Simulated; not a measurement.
# Bi: candidate structures

2 trial structures of Bi are relaxed, then compared.

Computed with an electronic-structure code (DFT PBE, scalar-relativistic, plane waves, PAW, unless a step's input says otherwise).

## Step 1: Starting point

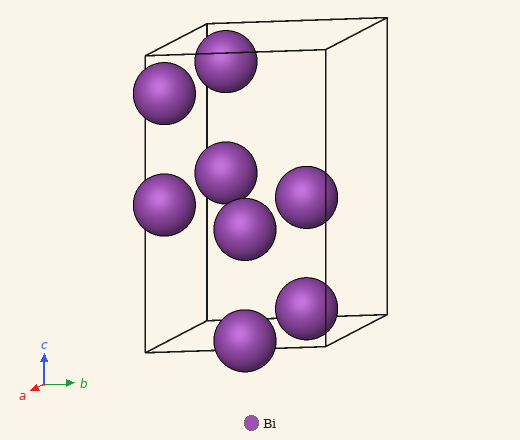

Start, viewed slightly off an axis; bismuth purple. 2×1×1 cells are drawn.

As a file:

```
CELL_PARAMETERS angstrom
4.60663 0.00000 0.00000
-2.30332 3.98946 0.00000
0.00000 0.00000 7.60094
ATOMIC_POSITIONS crystal
Bi 0.33333 0.66667 0.43750
Bi 0.66667 0.33333 0.93750
Bi 0.66667 0.33333 0.56250
Bi 0.33333 0.66667 0.06250
```

This is candidate A: lonsdaleite type (P6_3/mmc, No. 194).

## Step 2: Probe: one point at the start (candidate A)

input.yaml

```yaml
crystal:
  lattice:
    - [4.6066306292, 0.0, 0.0]
    - [-2.3033153146, 3.9894591508, 0.0]
    - [0.0, 0.0, 7.6009405382]
  atoms:
    - { symbol: Bi, position: [0.3333333333, 0.6666666667, 0.4375] }
    - { symbol: Bi, position: [0.6666666667, 0.3333333333, 0.9375] }
    - { symbol: Bi, position: [0.6666666667, 0.3333333333, 0.5625] }
    - { symbol: Bi, position: [0.3333333333, 0.6666666667, 0.0625] }
basis:
  ecutwfc: 420
kpoints:
  mp_grid: { grid: [6, 6, 4] }
hamiltonian:
  xc: pbe
scf:
  occupations: { method: gaussian, width: 0.1 }
  lower_state_search: "off"
output:
  forces: true
  stress: true
  eigenvalues: true
```

The log of the run, shortened:

```text
[...]
SCF converged after 6 iterations
Free energy (F): -49583.390317 eV
[...]
E sigma→0 (E₀):  -49583.387350 eV
Entropy (-TS):   -0.005934 eV (-1.484 meV/atom)
Fermi energy:    10.833005 eV
[...]
--- Forces (eV/Å), atoms counted from 1 ---
  atom   1  Bi    -0.00000000     0.00000000    -0.33101203
  atom   2  Bi    -0.00000000    -0.00000000    -0.33101203
  atom   3  Bi     0.00000000    -0.00000000     0.33101203
  atom   4  Bi     0.00000000     0.00000000     0.33101203
[...]
--- Stress (GPa, compression-positive) ---
       20.391257       0.000000      -0.000000
        0.000000      20.391257       0.000000
       -0.000000       0.000000      17.310682
  P = ⅓ Tr σ = 19.3644 GPa (193.644 kbar)
--- Band table (eV; the first three rows and the last of 21) ---
[...]
```

It took 6.9 s on 1 thread of an Arm CPU, shared host; peak memory 0.39 GiB.

The probe gives pressure 19.4 GPa, largest force 0.33 eV/Å, gap on this mesh none (metal). Stress or forces are large, so a loose relaxation on a coarse mesh comes first.

## Step 3: Coarse relaxation (candidate A)

input.yaml, as its differences from that of step 2:

```diff
@@ -13,3 +13,3 @@
 kpoints:
-  mp_grid: { grid: [6, 6, 4] }
+  mp_grid: { grid: [6, 6, 2] }
 hamiltonian:
@@ -23 +23,6 @@
   eigenvalues: true
+relax:
+  adjacent_minimum: "off"
+  f_tol: 0.04
+  max_steps: 70
+  cell: { stress_tol: 0.4 }
```

The log of the run:

```text
Warning: RAYON_NUM_THREADS=1 ignored (pool sized by the plan → 1); use --threads N
Engine: dft, aarch64-unknown-linux-gnu
Pseudopotentials: kind: paw
Pseudopotential: Bi, paw, valence charge 15, recommended cutoff 420 eV (normal), Bi.paw
Functional definition: PBE
  parameter kappa = 0.804
  parameter beta = 0.06672455060314922
  exchange = pbe_x(kappa = kappa, mu = beta*pi^2/3)
  correlation = pbe_c(beta = beta)
Crystal: 4 atoms, lattice volume = 139.690 Å³
Basis set: ecut = 420 eV, 2743 PW (Γ), exchange–correlation on 64×64×108 points (8 copies of the dense FFT grid, shifted against one another)
Bands: 36, of which v1, the nominal top of the filled ones, is band 30 counted from 1 (29 counted from 0)
Symmetry: 24 space group operations
Space group: P63/mmc (ITA 194), of the structure as read, at distance tolerance 5.2e-5 Å
k-points: 14 of 72
Non-local potential: Bi, projectors of the file, l = 0: 2, l = 1: 2, l = 2: 2, l = 3: 2
PAW form: soft (Blöchl's): semilocal exchange-correlation on the pseudo side does not see the compensation charge
PAW one-centre angular grid: Bi, 590 points (default); XC on 64 Gauss nodes
Initial density: superposition of atomic densities (neutral atoms: chi_scale 0, normalization atom), corrected by the library's trained network
Initial wavefunctions: pseudopotential atomic-orbital guess
Functional: x = pbe(κ = 0.804, μ = 0.2195149727645171), c = pbe(β = 0.06672455060314922)
SCF iter   1: F=—  HF=-49583.362169 eV  |F-HF|=—  |Δ(HF+E_count)|=         —  Δρ=1.49e-3  dr2=6.42e-3  ethr=1.77e-3  ⟨swp⟩=6.4  Hψ=2064  notcnv=0
preconditioner: auto → LDOS  [insulator: Δε(μ)=0.550 eV  Ē_g=20.208 eV  σ=0.100 eV  W_gap=0.60  n_scr=34 (ndim 8)  ℏωp=24.3 eV  f_vac=0.042  D(μ)=1.85/eV (n_scr^D=2)  ε∞_Penn≈2.5  β→1.0]
SCF iter   2: F=—  HF=-49583.364374 eV  |F-HF|=—  |Δ(HF+E_count)|=   2.20e-3  Δρ=8.00e-4  dr2=1.33e-3  ethr=1.07e-5  ⟨swp⟩=2.1  Hψ=1041  notcnv=0
SCF iter   3: F=—  HF=-49583.364581 eV  |F-HF|=—  |Δ(HF+E_count)|=   2.08e-4  Δρ=6.66e-4  dr2=9.62e-4  ethr=2.22e-6  ⟨swp⟩=2.0  Hψ=914  notcnv=0
SCF iter   4: F=—  HF=-49583.364289 eV  |F-HF|=—  |Δ(HF+E_count)|=   2.92e-4  Δρ=6.58e-5  dr2=7.48e-6  ethr=1.60e-6  ⟨swp⟩=2.0  Hψ=913  notcnv=0
SCF iter   5: F=—  HF=-49583.364269 eV  |F-HF|=—  |Δ(HF+E_count)|=   2.06e-5  Δρ=2.27e-5  dr2=6.30e-7  ethr=1.25e-8  ⟨swp⟩=2.0  Hψ=914  notcnv=0
SCF iter   6: F=-49583.364269 eV  HF=-49583.364269 eV  |F-HF|=5.16e-8  |Δ(HF+E_count)|=   2.26e-8  Δρ=5.03e-6  dr2=2.25e-8  ethr=1.67e-10  ⟨swp⟩=8.6  Hψ=2481  notcnv=0
SCF 1 converged in 6 iterations: F = -49583.364269 eV  dr2 = 2.25e-8
relax step   1: F+E_penalty+E_count = -49583.36426865 eV  Δ(F+E_penalty+E_count) = +0.000e0 eV  max|allowed force component| = 2.293e-1 eV/Å  Δτ_max = 0.0000 Å  P = +19.292 GPa  Ω = 139.690 Å³  (6 SCF iters, dr2 threshold 1.00e-7 eV, accepted)
Crystal: 4 atoms, lattice volume = 160.361 Å³
Basis set: ecut = 420 eV, 3087 PW (Γ), exchange–correlation on 64×64×108 points (8 copies of the dense FFT grid, shifted against one another)
Initial density: handed on by an earlier stage of this run
Initial wavefunctions: those handed on with the density
iter 1 solved again at ethr=1.42e-5 eV; its pass at ethr=3.10e-3 eV (dr2=8.55e-3 eV) is discarded
SCF iter   1: F=—  HF=-49585.061690 eV  |F-HF|=—  |Δ(HF+E_count)|=         —  Δρ=2.19e-3  dr2=8.06e-3  ethr=1.42e-5  ⟨swp⟩=2.1  Hψ=3161  notcnv=0
preconditioner: auto → LDOS  [insulator: Δε(μ)=0.614 eV  Ē_g=19.729 eV  σ=0.100 eV  W_gap=0.60  n_scr=34 (ndim 8)  ℏωp=22.7 eV  f_vac=0.106  D(μ)=1.81/eV (n_scr^D=2)  ε∞_Penn≈2.3  β→1.0]
SCF iter   2: F=—  HF=-49585.060075 eV  |F-HF|=—  |Δ(HF+E_count)|=   1.62e-3  Δρ=6.52e-4  dr2=8.87e-4  ethr=1.34e-5  ⟨swp⟩=2.4  Hψ=878  notcnv=0
SCF iter   3: F=—  HF=-49585.059953 eV  |F-HF|=—  |Δ(HF+E_count)|=   1.22e-4  Δρ=4.35e-4  dr2=2.70e-4  ethr=1.48e-6  ⟨swp⟩=2.0  Hψ=927  notcnv=0
SCF iter   4: F=—  HF=-49585.059843 eV  |F-HF|=—  |Δ(HF+E_count)|=   1.10e-4  Δρ=6.93e-5  dr2=1.27e-5  ethr=4.50e-7  ⟨swp⟩=2.0  Hψ=927  notcnv=0
SCF iter   5: F=—  HF=-49585.059843 eV  |F-HF|=—  |Δ(HF+E_count)|=   3.84e-7  Δρ=3.03e-5  dr2=2.02e-6  ethr=2.11e-8  ⟨swp⟩=2.0  Hψ=927  notcnv=0
SCF iter   6: F=-49585.059843 eV  HF=-49585.059843 eV  |F-HF|=4.79e-8  |Δ(HF+E_count)|=   4.12e-7  Δρ=4.11e-6  dr2=2.84e-8  ethr=6.67e-10  ⟨swp⟩=7.1  Hψ=2330  notcnv=0
the search or the solves at the SCF's close seem to have found levels that the self-consistency loop had missed (the run counts 2). By its estimate they hold under 1e-12 electrons; where the run keeps them, the occupations were computed again with them
SCF 2 converged in 6 iterations: F = -49585.059843 eV  dr2 = 2.84e-8
relax step   2: F+E_penalty+E_count = -49585.05984270 eV  Δ(F+E_penalty+E_count) = -1.696e0 eV  max|allowed force component| = 5.484e-2 eV/Å  Δτ_max = 0.0111 Å  P = +8.140 GPa  Ω = 160.361 Å³  energy of the carried Pulay correction = -4.052e-3 eV  (6 SCF iters, dr2 threshold 4.00e-7 eV, accepted)
Crystal: 4 atoms, lattice volume = 179.593 Å³
Basis set: ecut = 420 eV, 3525 PW (Γ), exchange–correlation on 64×64×108 points (8 copies of the dense FFT grid, shifted against one another)
iter 1 solved again at ethr=9.60e-6 eV; its pass at ethr=3.10e-3 eV (dr2=5.76e-3 eV) is discarded
SCF iter   1: F=—  HF=-49585.671585 eV  |F-HF|=—  |Δ(HF+E_count)|=         —  Δρ=1.49e-3  dr2=5.40e-3  ethr=9.60e-6  ⟨swp⟩=2.0  Hψ=3104  notcnv=0
preconditioner: auto → LDOS  [insulator: Δε(μ)=0.160 eV  Ē_g=7.898 eV  σ=0.100 eV  W_gap=0.73  n_scr=34 (ndim 8)  ℏωp=12.4 eV  f_vac=0.146  D(μ)=0.92/eV (n_scr^D=2)  ε∞_Penn≈3.5  β→1.0]
SCF iter   2: F=—  HF=-49585.670845 eV  |F-HF|=—  |Δ(HF+E_count)|=   7.40e-4  Δρ=2.26e-4  dr2=6.69e-5  ethr=9.00e-6  ⟨swp⟩=2.0  Hψ=637  notcnv=0
SCF iter   3: F=—  HF=-49585.670859 eV  |F-HF|=—  |Δ(HF+E_count)|=   1.35e-5  Δρ=1.03e-4  dr2=2.13e-5  ethr=1.12e-7  ⟨swp⟩=2.0  Hψ=928  notcnv=0
SCF iter   4: F=—  HF=-49585.670852 eV  |F-HF|=—  |Δ(HF+E_count)|=   7.05e-6  Δρ=3.42e-5  dr2=3.36e-6  ethr=3.55e-8  ⟨swp⟩=2.0  Hψ=924  notcnv=0
SCF iter   5: F=-49585.670851 eV  HF=-49585.670851 eV  |F-HF|=6.78e-8  |Δ(HF+E_count)|=   9.84e-7  Δρ=7.53e-6  dr2=1.13e-7  ethr=6.67e-10  ⟨swp⟩=4.7  Hψ=2410  notcnv=0
SCF 3 converged in 5 iterations: F = -49585.670851 eV  dr2 = 1.13e-7
relax step   3: F+E_penalty+E_count = -49585.67085081 eV  Δ(F+E_penalty+E_count) = -6.110e-1 eV  max|allowed force component| = 4.939e-2 eV/Å  Δτ_max = 0.0202 Å  P = +2.290 GPa  Ω = 179.593 Å³  energy of the carried Pulay correction = -7.354e-3 eV  (5 SCF iters, dr2 threshold 4.00e-7 eV, accepted)
[... 10 lines left out ...]
relax step   4: F+E_penalty+E_count = -49585.74955109 eV  Δ(F+E_penalty+E_count) = -7.870e-2 eV  max|allowed force component| = 2.708e-2 eV/Å  Δτ_max = 0.0253 Å  P = +0.230 GPa  Ω = 188.522 Å³  energy of the carried Pulay correction = -8.758e-3 eV  (5 SCF iters, dr2 threshold 4.00e-7 eV, accepted)
[... 12 lines left out ...]
relax step   5: F+E_penalty+E_count = -49585.77960966 eV  Δ(F+E_penalty+E_count) = -3.006e-2 eV  max|allowed force component| = 2.767e-2 eV/Å  Δτ_max = 0.0000 Å  P = +0.585 GPa  Ω = 188.522 Å³  stress off target by 8.42e-1 GPa  SCF on the basis re-selected at this cell (its energy is not comparable with the rows above)  (7 SCF iters)
[... 11 lines left out ...]
relax step   6: F+E_penalty+E_count = -49585.79648026 eV  Δ(F+E_penalty+E_count) = -1.687e-2 eV  max|allowed force component| = 3.296e-2 eV/Å  Δτ_max = 0.0207 Å  P = -0.039 GPa  Ω = 191.461 Å³  energy of the carried Pulay correction = -4.040e-4 eV  (5 SCF iters, dr2 threshold 4.00e-7 eV, accepted)
[... 10 lines left out ...]
relax step   7: F+E_penalty+E_count = -49585.81215673 eV  Δ(F+E_penalty+E_count) = -1.568e-2 eV  max|allowed force component| = 4.956e-2 eV/Å  Δτ_max = 0.0580 Å  P = -0.725 GPa  Ω = 193.913 Å³  energy of the carried Pulay correction = -7.564e-4 eV  (5 SCF iters, dr2 threshold 4.00e-7 eV, accepted)
[... 10 lines left out ...]
relax step   8: F+E_penalty+E_count = -49585.82364025 eV  Δ(F+E_penalty+E_count) = -1.148e-2 eV  max|allowed force component| = 1.274e-2 eV/Å  Δτ_max = 0.0330 Å  P = -0.011 GPa  Ω = 187.899 Å³  energy of the carried Pulay correction = +7.187e-5 eV  (5 SCF iters, dr2 threshold 4.00e-7 eV, accepted)
[... 12 lines left out ...]
relax step   9: F+E_penalty+E_count = -49585.82288051 eV  Δ(F+E_penalty+E_count) = +7.597e-4 eV  max|allowed force component| = 1.051e-2 eV/Å  Δτ_max = 0.0294 Å  P = +0.246 GPa  Ω = 187.462 Å³  energy of the carried Pulay correction = +1.330e-4 eV  (7 SCF iters, accepted)
Basis set: ecut = 420 eV, 3643 PW (Γ), exchange–correlation on 72×72×108 points (8 copies of the dense FFT grid, shifted against one another)
iter 1 solved again at ethr=3.11e-8 eV; its pass at ethr=3.10e-3 eV (dr2=1.86e-5 eV) is discarded
SCF iter   1: F=—  HF=-49585.816220 eV  |F-HF|=—  |Δ(HF+E_count)|=         —  Δρ=2.56e-4  dr2=5.06e-6  ethr=3.11e-8  ⟨swp⟩=4.1  Hψ=3788  notcnv=0
preconditioner: auto → LDOS  [metal: Δε(μ)=0.074 eV  Ē_g=7.713 eV  σ=0.100 eV  W_gap=0.36  n_scr=34 (ndim 8)  ℏωp=12.1 eV  f_vac=0.147  D(μ)=2.04/eV (n_scr^D=8)  β→1.0]
SCF iter   2: F=—  HF=-49585.822768 eV  |F-HF|=—  |Δ(HF+E_count)|=   6.55e-3  Δρ=1.29e-5  dr2=1.06e-6  ethr=8.43e-9  ⟨swp⟩=2.9  Hψ=733  notcnv=0
SCF iter   3: F=—  HF=-49585.822766 eV  |F-HF|=—  |Δ(HF+E_count)|=   1.69e-6  Δρ=7.46e-6  dr2=1.69e-7  ethr=1.76e-9  ⟨swp⟩=2.9  Hψ=925  notcnv=0
SCF iter   4: F=—  HF=-49585.822769 eV  |F-HF|=—  |Δ(HF+E_count)|=   2.62e-6  Δρ=3.73e-6  dr2=3.01e-8  ethr=2.82e-10  ⟨swp⟩=3.0  Hψ=951  notcnv=0
SCF iter   5: F=-49585.822769 eV  HF=-49585.822769 eV  |F-HF|=9.53e-10  |Δ(HF+E_count)|=   1.12e-8  Δρ=3.90e-7  dr2=2.24e-10  ethr=4.27e-12  ⟨swp⟩=4.5  Hψ=2485  notcnv=0
SCF 10 converged in 5 iterations: F = -49585.822769 eV  dr2 = 2.24e-10
relax step  10: F+E_penalty+E_count = -49585.82276909 eV  Δ(F+E_penalty+E_count) = +1.114e-4 eV  max|allowed force component| = 1.048e-2 eV/Å  Δτ_max = 0.0000 Å  P = +0.243 GPa  Ω = 187.462 Å³  stress off target by 3.61e-1 GPa  SCF on the basis re-selected at this cell (its energy is not comparable with the rows above)  (5 SCF iters)
basis re-selected at this cell: Δ(F+E_penalty+E_count) = +1.114e-4 eV, ΔP = -0.003 GPa vs the last step (what re-selecting the basis moved, of the pressure what is left beyond the Pulay correction that the steps carried, after the strain that the cell walked since its last selection, with what the two solves' SCF thresholds leave and, on support functions, any second-order correction that the steps lacked; it is no measure of the basis error at this ecutwfc). The dense FFT grid was sized anew with the basis: this SCF ran on 36×36×54 points, the steps before it on 36×36×60, so part of this shift can come from that change (see relax.cell in the input reference). This SCF's stress stands 3.61e-1 GPa from its target on what of the cell is left free (relax.cell.stress_tol is 4.00e-1 GPa) and its largest allowed force component is 1.05e-2 eV/Å (relax.f_tol is 4.00e-2 eV/Å): within both
SCF converged after 5 iterations
Free energy (F): -49585.822769 eV
Harris-Foulkes:  -49585.822769 eV  (|F-HF|=9.53e-10)
Internal energy: -49585.812534 eV  (E = F + TS)
E sigma→0 (E₀):  -49585.817651 eV
Entropy (-TS):   -0.010236 eV (-2.559 meV/atom)
Fermi energy:    6.925209 eV
--- Per-component energies (eV) ---
  E_band       = -635.973385
  E_kinetic    = 1207.640278
  E_local      = -7523.112906  (includes V_loc(G=0)·N_el)
  E_nonlocal   = 2236.748126
  E_hartree    = 2580.030224
  E_xc         = -603.362507
  E_vxc        = -574.381556  (∫ρ·V_xc dr)
  E_paw        = -42651.708702  (= ΣΔE_a)
  E_vpaw       = -1142.925322  (= ΣTr[D̂ρ^β])
  E_aug_tail   = -0.001746  (compensation charges beyond the density's cutoff)
  E_ewald      = -4832.045300
  E_smearing   = -0.010236  (= −TS)
  E_closure    = 0.000000  (closes the sum)
  Σ components = -49585.822769   (vs F -49585.822769, Δ=0.00e0)
--- Forces (eV/Å), atoms counted from 1 ---
  atom   1  Bi     0.00000000     0.00000000    -0.01048027
  atom   2  Bi    -0.00000000    -0.00000000    -0.01048027
  atom   3  Bi     0.00000000    -0.00000000     0.01048027
  atom   4  Bi     0.00000000     0.00000000     0.01048027
  max |Σ_I F_I| component: 7.40e-17 eV/Å
--- Stress (GPa, compression-positive) ---
        0.361404       0.000000      -0.000000
        0.000000       0.361404       0.000000
       -0.000000       0.000000       0.006616
  P = ⅓ Tr σ = 0.2431 GPa (2.431 kbar)
--- Band table (eV; the first three rows and the last of 14) ---
  k-point 0: bands = ["-16.5215", "-16.4588", "-16.4588", "-16.4408", "-16.4334", "-16.4334", "-16.4293", "-16.4293", "-16.3696", "-16.3696", "-16.3179", "-16.3179", "-16.2938", "-16.2779", "-16.2779", "-16.2604", "-16.2604", "-16.2481", "-16.2481", "-16.2011", "-6.1514", "-4.9813", "-3.1794", "-1.4513", "3.1554", "3.8689", "3.8689", "4.9587", "4.9587", "5.2751", "6.9948", "6.9948", "7.9042", "8.5330", "8.5330", "9.7641"]
  k-point 1: bands = ["-16.4853", "-16.4853", "-16.4496", "-16.4496", "-16.4496", "-16.4496", "-16.4008", "-16.4008", "-16.4008", "-16.4008", "-16.2926", "-16.2926", "-16.2926", "-16.2926", "-16.2546", "-16.2546", "-16.2546", "-16.2546", "-16.2434", "-16.2434", "-5.7013", "-5.7013", "-2.2346", "-2.2346", "4.3190", "4.3190", "4.3190", "4.3190", "4.3952", "4.3952", "7.7405", "7.7405", "7.7405", "7.7405", "8.1524", "8.1524"]
  k-point 2: bands = ["-16.5231", "-16.4861", "-16.4684", "-16.4457", "-16.4384", "-16.4269", "-16.4223", "-16.4062", "-16.3587", "-16.3578", "-16.3324", "-16.3294", "-16.3172", "-16.2718", "-16.2699", "-16.2696", "-16.2627", "-16.2365", "-16.2251", "-16.1978", "-6.0156", "-4.8372", "-3.4151", "-1.7931", "2.8276", "3.6424", "4.4410", "4.7365", "4.9492", "5.1710", "7.0523", "7.4207", "8.0674", "8.4750", "9.0520", "10.4942"]
  k-point 13: bands = ["-16.5112", "-16.5112", "-16.4999", "-16.4999", "-16.4211", "-16.4211", "-16.3906", "-16.3906", "-16.3650", "-16.3650", "-16.3323", "-16.3323", "-16.2993", "-16.2993", "-16.2911", "-16.2911", "-16.2056", "-16.2056", "-16.2038", "-16.2038", "-4.8018", "-4.8018", "-3.7426", "-3.7426", "2.9909", "2.9909", "4.3854", "4.3854", "5.6306", "5.6306", "7.7607", "7.7607", "8.1869", "8.1869", "9.7552", "9.7552"]
--- Relaxed structure (8 steps of the walk, 8 accepted, 2 SCFs on fresh bases) ---
  F+E_penalty+E_count = -49585.82276909 eV   max|allowed force component| = 1.048e-2 eV/Å   (the final SCF, on the basis selected at the relaxed cell)
  cell:  # Å, volume = 187.4619 Å³
    - [5.331323493478863, 1.0729579215904082e-32, -4.217736318602402e-33]
    - [-2.6656617467394317, 4.617061581145498, 1.17567308549192e-17]
    - [-1.1473382715275322e-32, 2.2399580688682827e-17, 7.615742231118006]
  atoms:
    - { symbol: Bi, position: [0.3333333333333333, 0.6666666666666666, 0.45287000975344716] }
    - { symbol: Bi, position: [0.6666666666666666, 0.3333333333333333, 0.952870009753447] }
    - { symbol: Bi, position: [0.6666666666666666, 0.3333333333333333, 0.5471299902465531] }
    - { symbol: Bi, position: [0.3333333333333333, 0.6666666666666666, 0.04712999024655294] }
```

Wall time 61 s (1 thread of an Arm CPU, shared host); peak memory 0.43 GiB.

Relaxation path:

| step | energy from step 1 (eV/cell) | largest force component (eV/Å) | pressure (GPa) | volume (Å³) |
| --- | --- | --- | --- | --- |
| 1 | 0.0000 | 0.2293 | 19.29 | 139.69 |
| 2 | -1.6956 | 0.0548 | 8.14 | 160.36 |
| 3 | -2.3066 | 0.0494 | 2.29 | 179.59 |
| 4 | -2.3853 | 0.0271 | 0.23 | 188.52 |
| 5 | -2.4153 | 0.0277 | 0.59 | 188.52 |
| 6 | -2.4322 | 0.0330 | -0.04 | 191.46 |
| 7 | -2.4479 | 0.0496 | -0.72 | 193.91 |
| 8 | -2.4594 | 0.0127 | -0.01 | 187.90 |
| 9 | -2.4586 | 0.0105 | 0.25 | 187.46 |
| 10 | -2.4585 | 0.0105 | 0.24 | 187.46 |

Step 1 is the start. Steps 5, 10 each repeat the geometry before them on a plane-wave basis chosen anew, so the energy can jump there without any move.

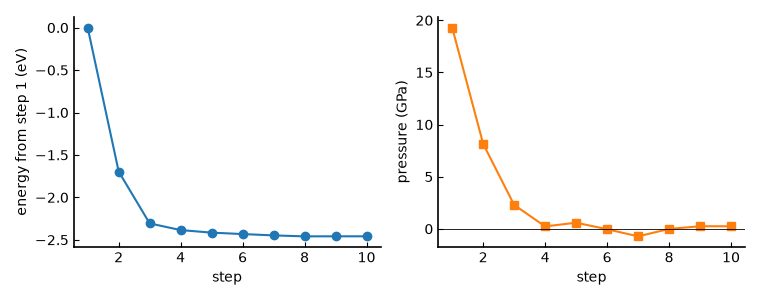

Energy and pressure along the relaxation.

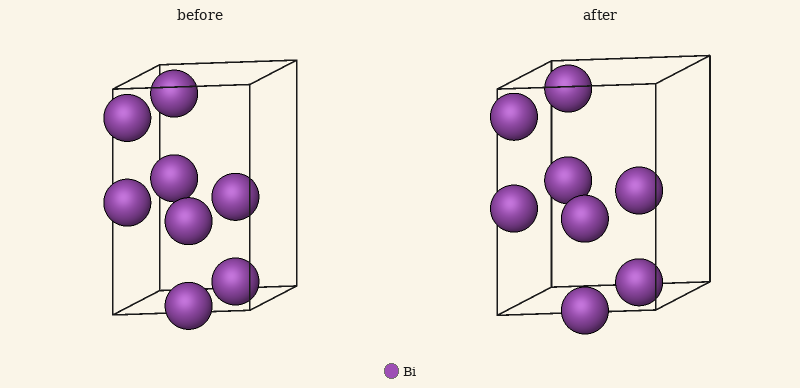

The structure before (left) and after (right) the relaxation, drawn at the same scale.

|  | before | after | change |
| --- | --- | --- | --- |
| a (Å) | 4.607 | 5.331 | +15.7 % |
| b (Å) | 4.607 | 5.331 | +15.7 % |
| c (Å) | 7.601 | 7.616 | +0.2 % |
| volume (Å³/atom) | 34.92 | 46.87 | +34.2 % |
| shortest distance (Å) | 2.824 | 3.090 | +9.4 % |
| space group (0.01 Å) | P6_3/mmc | P6_3/mmc | same |

The run keeps the 24 symmetry operations of the start, so it could not have lowered the symmetry.

(Continued in part 2 of 4.)
